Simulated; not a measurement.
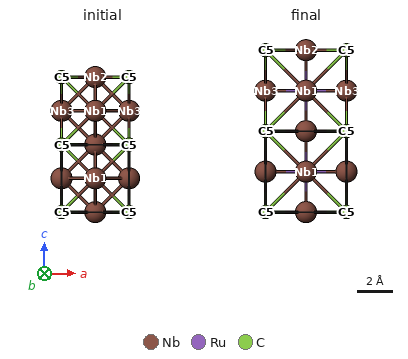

The structure of crystalline Nb3RuC (a generated structure, set up in Pm-3m) (coarse preliminary run) before (left) and after (right) a relaxation, at one scale.

The picture is a ball-and-stick view of the cell of the calculation, repeated 1 × 1 × 2 with one cell outlined, seen along the b axis.

Method: DFT PBE, scalar-relativistic, plane waves, PAW. (plane-wave cutoff 420 eV; k-point mesh 4 × 4 × 4; occupations gaussian; smearing width 0.1 eV; no spin polarisation; cell and atoms relaxed; force threshold 0.04 eV/Å; at most 70 steps)

### What changed between the two?

Over 7 accepted moves (9 points after the start) the energy falls by 3189 meV per atom. All forces vanish by symmetry, so only the cell relaxes. Pressure: 177.45 GPa at the start and 0.08 GPa at the end. The SCF was repeated twice at an unchanged geometry on a basis and grid sized afresh for the cell, which shifted the energy by 75.4 meV per atom at most. The atoms keep their places relative to the cell (all moves are under 0.005 Å). Cell: a = b = c 3.957 → 4.745 Å (+19.9 %). Volume +72.4 %. Some distances before and after: Nb–Nb 2.798 → 3.355 Å, C–Nb 2.798 → 3.355 Å, Nb–Ru 1.978 → 2.372 Å. The space group stays Pm-3m (No. 221). The run took 17 s on 1 thread of Arm Neoverse V2 (shared host), peak memory 0.38 GiB.

Limits of the set-up: the k-point mesh may be coarse for a cell with partly filled bands.
